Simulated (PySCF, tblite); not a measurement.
# C₂HNS: deprotonation, part 2 of 3

tblite 0.8.0 and PySCF 2.14.0. Atoms count from 0.

## 9. Relaxing the molecule at PBE0-D3(BJ)/def2-SVP

This step treats C₂NS−, `[N-]=C=C=S`.

Job settings and geometry (Å):

```
{"job": {"xc": "PBE0", "basis": "def2-SVP", "d3": "d3bj", "grid": 1, "kind": "geom"}, "charge": -1, "multiplicity": 1}
N      2.067083    -0.053001    -0.149075
C      0.902613    -0.213781    -0.084430
C     -0.419825     0.068128     0.023380
S     -1.689568    -0.983408     0.023237
```

The log of the run:

```text
step   0  E = -528.58456465  max force = 0.039453
step   1  E = -528.58905612  max force = 0.007029
step   2  E = -528.58915450  max force = 0.002243
step   3  E = -528.58917096  max force = 0.001402
step   4  E = -528.58917682  max force = 0.000972
step   5  E = -528.58917885  max force = 0.000269
optimisation converged
```

Run time: 16 s. Hardware: 1 thread of Intel Xeon at 2.50GHz, shared host.

Relaxation path:

```csv
step,energy from step 0 (eV),largest force component (eV/Å)
0,0.0000,2.0288
1,-0.1222,0.3614
2,-0.1249,0.1153
3,-0.1253,0.0721
4,-0.1255,0.0500
5,-0.1256,0.0138
```

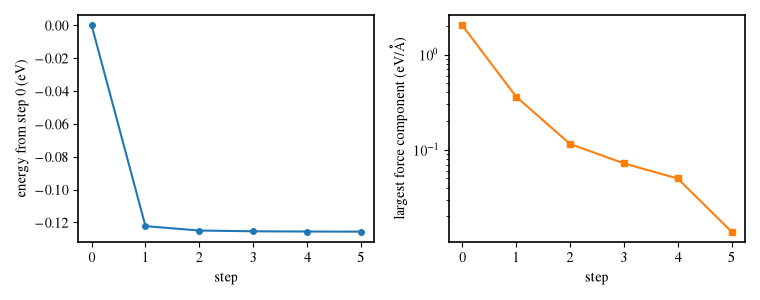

Energy and largest force along the relaxation.

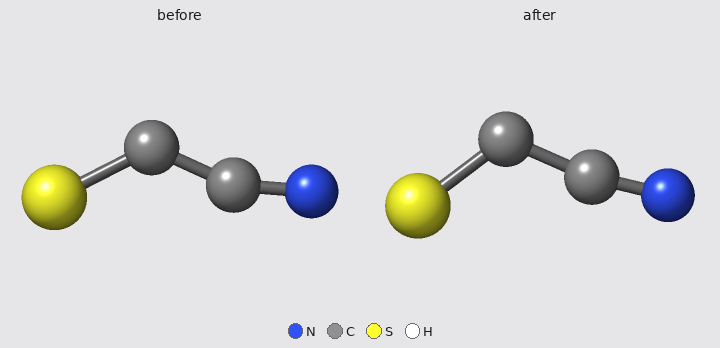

Before and after, at one scale.

Distances of close pairs at the start and the end, largest changes first:

```csv
bond,before (Å),after (Å),change (Å)
C1–C2,1.356,1.413,+0.057
C2–S3,1.649,1.666,+0.017
N0–C1,1.177,1.178,+0.000
```

The final coordinates are the input of the step that follows.

```csv
at the end point,value
point group (found at 0.08 Å tolerance),Cs
"rotational constants (GHz, main isotopes)","58.511, 3.169, 3.006"
```

## 10. Harmonic vibrations (C₂NS−): PBE0-D3(BJ)/def2-SVP

Job settings and geometry (Å):

```
{"job": {"xc": "PBE0", "basis": "def2-SVP", "d3": "d3bj", "grid": 2, "kind": "hessian"}, "charge": -1, "multiplicity": 1}
N      2.056824    -0.130166    -0.158241
C      0.882243    -0.111457    -0.077238
C     -0.498970     0.163656     0.037489
S     -1.579136    -1.104116     0.011144
```

The log of the run:

```text
coarse grid: 4864 points
cycle   1  E = -528.5027074260  dE =  3.406e-01  |g| = 3.574e-01  |ddm| = 2.798e+00
cycle   2  E = -528.4352311790  dE =  6.748e-02  |g| = 6.665e-01  |ddm| = 1.275e+00
cycle   3  E = -528.5317043604  dE = -9.647e-02  |g| = 1.331e-01  |ddm| = 5.811e-01
cycle   4  E = -528.5363966487  dE = -4.692e-03  |g| = 2.785e-02  |ddm| = 1.935e-01
cycle   5  E = -528.5365888859  dE = -1.922e-04  |g| = 1.100e-02  |ddm| = 5.715e-02
cycle   6  E = -528.5366199230  dE = -3.104e-05  |g| = 2.145e-03  |ddm| = 1.499e-02
cycle   7  E = -528.5366205349  dE = -6.119e-07  |g| = 1.558e-03  |ddm| = 4.897e-03
final grid: 45160 points
cycle   8  E = -528.5891847546  dE = -3.565e-06  |g| = 3.952e-03  |ddm| = 1.410e-02
cycle   9  E = -528.5891709905  dE =  1.376e-05  |g| = 7.539e-03  |ddm| = 1.368e-02
cycle  10  E = -528.5891894335  dE = -1.844e-05  |g| = 5.703e-04  |ddm| = 1.005e-02
cycle  11  E = -528.5891895141  dE = -8.052e-08  |g| = 2.471e-04  |ddm| = 9.453e-04
cycle  12  E = -528.5891895298  dE = -1.575e-08  |g| = 9.072e-05  |ddm| = 2.919e-04
cycle  13  E = -528.5891895316  dE = -1.770e-09  |g| = 1.926e-05  |ddm| = 9.605e-05
cycle  14  E = -528.5891895317  dE = -1.148e-10  |g| = 4.430e-06  |ddm| = 3.882e-05
cycle  15  E = -528.5891895317  dE = -1.273e-11  |g| = 1.151e-06  |ddm| = 1.721e-05
converged SCF energy = -528.5891895317

mode    cm-1
  1     181.3
  2     394.3
  3     587.6
  4     797.8
  5    1164.8
  6    2197.9
ZPE 31.843  H(298)-E 44.833  G(298)-E -38.218 kJ/mol  S 278.56 J/(mol K)
```

Wall time 40 s (1 thread of Intel Xeon at 2.50GHz, shared host); peak memory 0.84 GiB.

Zero-point energy 31.84 kJ/mol (xTB gave 30.66).

## 11. Single point (C₂NS−): M06-2X/ma-def2-TZVP

Geometry: PBE0-D3(BJ)/def2-SVP.

Job settings and geometry (Å):

```
{"job": {"kind": "sp", "xc": "M06-2X", "basis": "ma-def2-TZVP", "grid": 3}, "charge": -1, "multiplicity": 1}
N      2.056824    -0.130166    -0.158241
C      0.882243    -0.111457    -0.077238
C     -0.498970     0.163656     0.037489
S     -1.579136    -1.104116     0.011144
```

The log of the run:

```text
coarse grid: 21800 points
cycle   1  E = -529.0712705785  dE =  3.869e-01  |g| = 3.900e-01  |ddm| = 2.095e+00
cycle   2  E = -529.0265136031  dE =  4.476e-02  |g| = 6.452e-01  |ddm| = 1.149e+00
cycle   3  E = -529.1163466220  dE = -8.983e-02  |g| = 7.537e-02  |ddm| = 5.143e-01
cycle   4  E = -529.1177179396  dE = -1.371e-03  |g| = 3.858e-02  |ddm| = 2.567e-01
cycle   5  E = -529.1181001917  dE = -3.823e-04  |g| = 1.088e-02  |ddm| = 7.619e-02
cycle   6  E = -529.1181339946  dE = -3.380e-05  |g| = 4.899e-03  |ddm| = 5.026e-02
cycle   7  E = -529.1181421844  dE = -8.190e-06  |g| = 2.044e-03  |ddm| = 2.010e-02
final grid: 61024 points
cycle   8  E = -529.1180772267  dE = -4.004e-06  |g| = 3.562e-03  |ddm| = 1.898e-02
cycle   9  E = -529.1180737696  dE =  3.457e-06  |g| = 4.930e-03  |ddm| = 1.088e-02
cycle  10  E = -529.1180801268  dE = -6.357e-06  |g| = 5.532e-04  |ddm| = 6.618e-03
cycle  11  E = -529.1180801964  dE = -6.966e-08  |g| = 2.931e-04  |ddm| = 8.653e-04
cycle  12  E = -529.1180802164  dE = -1.994e-08  |g| = 7.885e-05  |ddm| = 6.927e-04
cycle  13  E = -529.1180802193  dE = -2.937e-09  |g| = 2.099e-05  |ddm| = 8.283e-04
converged SCF energy = -529.1180802193
```

Wall time 15 s (1 thread of Intel Xeon at 2.50GHz, shared host); peak memory 0.55 GiB.

## 12. Single point (C2HNS): M06-2X/ma-def2-TZVP in chloroform

Geometry: PBE0-D3(BJ)/def2-SVP.

Job settings and geometry (Å):

```
{"job": {"kind": "sp", "xc": "M06-2X", "basis": "ma-def2-TZVP", "grid": 3, "solvent": "chloroform"}, "charge": 0, "multiplicity": 1}
N      2.044834    -0.210887    -0.143824
C      0.896909    -0.057210    -0.066321
C     -0.514663     0.142718     0.031631
S     -1.587246    -1.066229     0.037334
H     -0.822268     1.197791     0.109009
```

The log of the run:

```text
final grid: 70832 points
cycle   1  E = -529.6978903997  dE = -3.064e-04  |g| = 4.670e-02  |ddm| = 2.233e-01
cycle   2  E = -529.6969318401  dE =  9.586e-04  |g| = 8.229e-02  |ddm| = 8.150e-02
cycle   3  E = -529.6983572259  dE = -1.425e-03  |g| = 2.387e-03  |ddm| = 4.455e-02
cycle   4  E = -529.6983588978  dE = -1.672e-06  |g| = 1.084e-03  |ddm| = 9.082e-03
cycle   5  E = -529.6983591875  dE = -2.897e-07  |g| = 4.934e-04  |ddm| = 3.965e-03
cycle   6  E = -529.6983592584  dE = -7.088e-08  |g| = 1.213e-04  |ddm| = 7.447e-04
cycle   7  E = -529.6983592624  dE = -3.991e-09  |g| = 3.037e-05  |ddm| = 2.278e-04
converged SCF energy = -529.6983592624
```

Wall time 16 s (1 thread of Intel Xeon at 2.50GHz, shared host); peak memory 0.57 GiB.

## 13. Single point (C2NS−): M06-2X/ma-def2-TZVP in chloroform

Geometry: PBE0-D3(BJ)/def2-SVP.

Job settings and geometry (Å):

```
{"job": {"kind": "sp", "xc": "M06-2X", "basis": "ma-def2-TZVP", "grid": 3, "solvent": "chloroform"}, "charge": -1, "multiplicity": 1}
N      2.056824    -0.130166    -0.158241
C      0.882243    -0.111457    -0.077238
C     -0.498970     0.163656     0.037489
S     -1.579136    -1.104116     0.011144
```

The log of the run:

```text
final grid: 61024 points
cycle   1  E = -529.1868488553  dE = -5.576e-04  |g| = 1.776e-02  |ddm| = 4.937e-01
cycle   2  E = -529.1868227645  dE =  2.609e-05  |g| = 2.134e-02  |ddm| = 1.001e-01
cycle   3  E = -529.1869453750  dE = -1.226e-04  |g| = 3.198e-03  |ddm| = 2.556e-02
cycle   4  E = -529.1869477812  dE = -2.406e-06  |g| = 1.555e-03  |ddm| = 1.338e-02
cycle   5  E = -529.1869483898  dE = -6.086e-07  |g| = 6.952e-04  |ddm| = 1.031e-02
cycle   6  E = -529.1869485523  dE = -1.625e-07  |g| = 1.598e-04  |ddm| = 5.180e-03
cycle   7  E = -529.1869485649  dE = -1.257e-08  |g| = 6.249e-05  |ddm| = 1.440e-03
cycle   8  E = -529.1869485671  dE = -2.226e-09  |g| = 1.709e-05  |ddm| = 4.266e-04
converged SCF energy = -529.1869485671
```

Run time: 14 s. Hardware: 1 thread of Intel Xeon at 2.50GHz, shared host; peak memory 0.55 GiB.

## 14. Deprotonation: M06-2X/ma-def2-TZVP

This step combines the energies above: geometries from PBE0-D3(BJ)/def2-SVP, zero-point and thermal terms from PBE0-D3(BJ)/def2-SVP.

Job settings and geometry (Å):

```
{"job": {"kind": "ac", "geom": {"xc": "PBE0", "basis": "def2-SVP", "d3": "d3bj", "grid": 1}, "hess": 1, "level": {"xc": "M06-2X", "basis": "ma-def2-TZVP", "grid": 3, "solvents": ["chloroform"]}}, "charge": 0, "multiplicity": 1}
N      2.044834    -0.210887    -0.143824
C      0.896909    -0.057210    -0.066321
C     -0.514663     0.142718     0.031631
S     -1.587246    -1.066229     0.037334
H     -0.822268     1.197791     0.109009
```

Output (the driver's rows laid out field by field):

```text
deprotonation site by site, M06-2X/ma-def2-TZVP // PBE0-D3(BJ)/def2-SVP

row 1
  formula                 C2NS
  charge                  -1
  multiplicity            1
  smiles                  [N-]=C=C=S
  kept                    yes
  pieces                  1
  point_group             Cs
  atom                    2
  element                 C
  electronic              1509.24
  enthalpy                1481.88
  free_energy             1449.94
  solution                chloroform 1283.4
  share_gas               1.0
  share_solution          chloroform 1.0
```

Run time: 3.2 min. Hardware: 1 thread of Intel Xeon at 2.50GHz, shared host; peak memory 0.55 GiB.

Energy needed to remove a proton (kJ/mol, gas phase, 298 K for the thermal columns):

```csv
site,product,electronic,enthalpy,free energy
C2,[N-]=C=C=S,1509.2,1481.9,1449.9
```

Free energies in a continuum (kJ/mol, same sign; the bare proton is left unsolvated, so these are no solution acidities or basicities): chloroform: C2 1283.4.

## 15. Single point (C₂HNS): LC-wPBE/cc-pVTZ

Geometry: PBE0-D3(BJ)/def2-SVP.

Job settings and geometry (Å):

```
{"job": {"kind": "sp", "xc": "LC-wPBE", "basis": "cc-pVTZ", "grid": 2}, "charge": 0, "multiplicity": 1}
N      2.044834    -0.210887    -0.143824
C      0.896909    -0.057210    -0.066321
C     -0.514663     0.142718     0.031631
S     -1.587246    -1.066229     0.037334
H     -0.822268     1.197791     0.109009
```

The log of the run:

```text
coarse grid: 5480 points
cycle   1  E = -529.4045850443  dE =  5.891e-01  |g| = 6.536e-01  |ddm| = 4.491e+00
cycle   2  E = -529.2947614207  dE =  1.098e-01  |g| = 1.048e+00  |ddm| = 1.956e+00
cycle   3  E = -529.5261754623  dE = -2.314e-01  |g| = 7.798e-02  |ddm| = 1.147e+00
cycle   4  E = -529.5274066193  dE = -1.231e-03  |g| = 5.422e-02  |ddm| = 1.859e-01
cycle   5  E = -529.5281364348  dE = -7.298e-04  |g| = 1.107e-02  |ddm| = 8.046e-02
cycle   6  E = -529.5282052214  dE = -6.879e-05  |g| = 3.576e-03  |ddm| = 3.159e-02
cycle   7  E = -529.5282176042  dE = -1.238e-05  |g| = 1.178e-03  |ddm| = 1.620e-02
cycle   8  E = -529.5282194608  dE = -1.857e-06  |g| = 2.727e-04  |ddm| = 5.105e-03
final grid: 50528 points
cycle   9  E = -529.5338818891  dE = -3.573e-05  |g| = 6.301e-03  |ddm| = 6.169e-02
cycle  10  E = -529.5338824157  dE = -5.266e-07  |g| = 5.580e-03  |ddm| = 1.446e-02
cycle  11  E = -529.5338891344  dE = -6.719e-06  |g| = 5.996e-04  |ddm| = 7.983e-03
cycle  12  E = -529.5338891575  dE = -2.307e-08  |g| = 2.430e-04  |ddm| = 1.126e-03
cycle  13  E = -529.5338891763  dE = -1.885e-08  |g| = 1.617e-04  |ddm| = 5.408e-04
cycle  14  E = -529.5338891846  dE = -8.205e-09  |g| = 5.329e-05  |ddm| = 2.864e-04
converged SCF energy = -529.5338891846
```

Run time: 16 s. Hardware: 1 thread of Intel Xeon at 2.50GHz, shared host; peak memory 0.49 GiB.

## 16. Single point (C₂NS−): LC-wPBE/cc-pVTZ

Geometry: PBE0-D3(BJ)/def2-SVP.

Job settings and geometry (Å):

```
{"job": {"kind": "sp", "xc": "LC-wPBE", "basis": "cc-pVTZ", "grid": 2}, "charge": -1, "multiplicity": 1}
N      2.056824    -0.130166    -0.158241
C      0.882243    -0.111457    -0.077238
C     -0.498970     0.163656     0.037489
S     -1.579136    -1.104116     0.011144
```

The log of the run:

```text
coarse grid: 4864 points
cycle   1  E = -528.8699203922  dE =  3.289e-01  |g| = 4.953e-01  |ddm| = 4.102e+00
cycle   2  E = -528.8380844827  dE =  3.184e-02  |g| = 7.014e-01  |ddm| = 1.596e+00
cycle   3  E = -528.9392574304  dE = -1.012e-01  |g| = 5.789e-02  |ddm| = 7.970e-01
cycle   4  E = -528.9403058190  dE = -1.048e-03  |g| = 3.304e-02  |ddm| = 1.815e-01
cycle   5  E = -528.9406305256  dE = -3.247e-04  |g| = 1.143e-02  |ddm| = 8.587e-02
cycle   6  E = -528.9406888573  dE = -5.833e-05  |g| = 3.685e-03  |ddm| = 5.690e-02
cycle   7  E = -528.9406976057  dE = -8.748e-06  |g| = 1.661e-03  |ddm| = 2.600e-02
final grid: 45160 points
cycle   8  E = -528.9466861094  dE = -3.001e-05  |g| = 6.985e-03  |ddm| = 4.814e-02
cycle   9  E = -528.9466870074  dE = -8.980e-07  |g| = 6.483e-03  |ddm| = 1.639e-02
cycle  10  E = -528.9466962853  dE = -9.278e-06  |g| = 6.526e-04  |ddm| = 9.529e-03
cycle  11  E = -528.9466963954  dE = -1.102e-07  |g| = 3.770e-04  |ddm| = 2.016e-03
cycle  12  E = -528.9466964737  dE = -7.824e-08  |g| = 2.237e-04  |ddm| = 1.385e-03
cycle  13  E = -528.9466964960  dE = -2.236e-08  |g| = 6.249e-05  |ddm| = 1.076e-03
cycle  14  E = -528.9466964988  dE = -2.792e-09  |g| = 1.791e-05  |ddm| = 4.346e-04
converged SCF energy = -528.9466964988
```

Wall time 14 s (1 thread of Intel Xeon at 2.50GHz, shared host).

## 17. Single point (C2HNS): LC-wPBE/cc-pVTZ in methanol

Geometry: PBE0-D3(BJ)/def2-SVP.

Job settings and geometry (Å):

```
{"job": {"kind": "sp", "xc": "LC-wPBE", "basis": "cc-pVTZ", "grid": 2, "solvent": "methanol"}, "charge": 0, "multiplicity": 1}
N      2.044834    -0.210887    -0.143824
C      0.896909    -0.057210    -0.066321
C     -0.514663     0.142718     0.031631
S     -1.587246    -1.066229     0.037334
H     -0.822268     1.197791     0.109009
```

The log of the run:

```text
final grid: 50528 points
cycle   1  E = -529.5411016073  dE = -8.693e-04  |g| = 4.862e-02  |ddm| = 1.730e-01
cycle   2  E = -529.5408178953  dE =  2.837e-04  |g| = 6.316e-02  |ddm| = 1.483e-01
cycle   3  E = -529.5416111518  dE = -7.933e-04  |g| = 4.744e-03  |ddm| = 7.389e-02
cycle   4  E = -529.5416217589  dE = -1.061e-05  |g| = 8.352e-04  |ddm| = 2.460e-02
cycle   5  E = -529.5416220493  dE = -2.904e-07  |g| = 3.737e-04  |ddm| = 3.957e-03
cycle   6  E = -529.5416220923  dE = -4.295e-08  |g| = 9.090e-05  |ddm| = 1.162e-03
cycle   7  E = -529.5416221010  dE = -8.718e-09  |g| = 3.963e-05  |ddm| = 6.383e-04
converged SCF energy = -529.5416221010
```

It took 7.3 s on 1 thread of Intel Xeon at 2.50GHz, shared host; peak memory 0.52 GiB.

## 18. Single point (C2NS−): LC-wPBE/cc-pVTZ in methanol

Geometry: PBE0-D3(BJ)/def2-SVP.

Job settings and geometry (Å):

```
{"job": {"kind": "sp", "xc": "LC-wPBE", "basis": "cc-pVTZ", "grid": 2, "solvent": "methanol"}, "charge": -1, "multiplicity": 1}
N      2.056824    -0.130166    -0.158241
C      0.882243    -0.111457    -0.077238
C     -0.498970     0.163656     0.037489
S     -1.579136    -1.104116     0.011144
```

The log of the run:

```text
final grid: 45160 points
cycle   1  E = -529.0344158453  dE = -3.030e-04  |g| = 1.311e-02  |ddm| = 1.577e-01
cycle   2  E = -529.0344566125  dE = -4.077e-05  |g| = 9.718e-03  |ddm| = 5.677e-02
cycle   3  E = -529.0344838667  dE = -2.725e-05  |g| = 2.665e-03  |ddm| = 1.671e-02
cycle   4  E = -529.0344883126  dE = -4.446e-06  |g| = 1.511e-03  |ddm| = 1.648e-02
cycle   5  E = -529.0344893047  dE = -9.921e-07  |g| = 5.927e-04  |ddm| = 6.465e-03
cycle   6  E = -529.0344895179  dE = -2.132e-07  |g| = 2.148e-04  |ddm| = 3.367e-03
cycle   7  E = -529.0344895690  dE = -5.112e-08  |g| = 7.180e-05  |ddm| = 1.907e-03
cycle   8  E = -529.0344895752  dE = -6.177e-09  |g| = 2.475e-05  |ddm| = 5.034e-04
converged SCF energy = -529.0344895752
```

Wall time 6.4 s (1 thread of Intel Xeon at 2.50GHz, shared host).

(Continued in part 3 of 3.)
